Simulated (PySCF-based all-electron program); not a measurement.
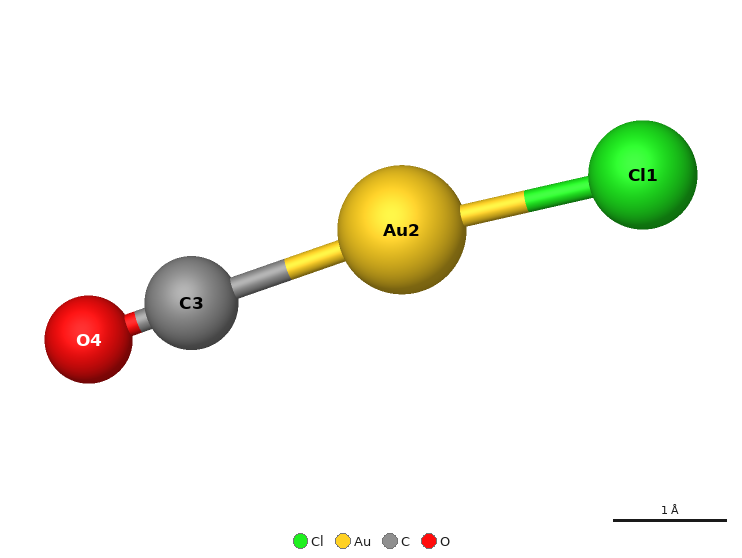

Source: calculation with PySCF-based all-electron program.

Orthographic view with a scale bar. The species is neutral and a spin singlet. Geometry: a fixed input geometry, not necessarily a minimum.

Write Cartesian coordinates in Å in the frame of the picture: x to the right, y up, z towards the viewer, origin at the mean of the atomic positions.

```xyz
4
CAuClO
Cl   2.77   0.77   0.49
Au   0.63   0.28   0.09
C   -1.24  -0.37  -0.21
O   -2.15  -0.69  -0.36
```
